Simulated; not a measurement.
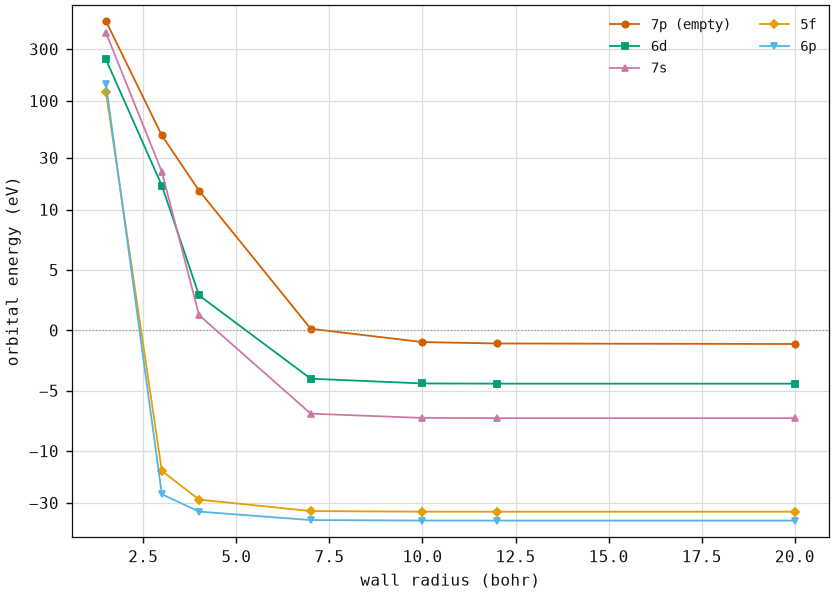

The neutral bohrium atom in the configuration [Rn] 5f14 6d5 7s2. It is put inside a hard spherical wall of varying radius. The calculation used the in-house radial solver at this level: scalar-relativistic Kohn-Sham, PBE, spin-unpolarised, spherical densities, finite nucleus. The plot shows the outer orbital energies, on a scale that is linear within ±10 eV and logarithmic beyond.

> How do the levels move, and do any cross?

The levels rise as the wall closes in: 6d goes from −4.43 eV at 20 bohr to 240.9 eV at 1.5 bohr and passes zero between 7 and 4 bohr. On compression 6d drops below 7s between 4 and 3 bohr and 5f drops below 6p between 3 and 1.5 bohr; in each crossing pair the level of higher l rises less. The fastest to rise is 7p (by 543.5 eV), the slowest 5f (by 156.8 eV): the wall presses hardest on the most extended orbitals.

Timing: 7 timed runs behind this took 0.17 to 0.26 s of wall time each (median 0.21 s), on one thread (processor not recorded).
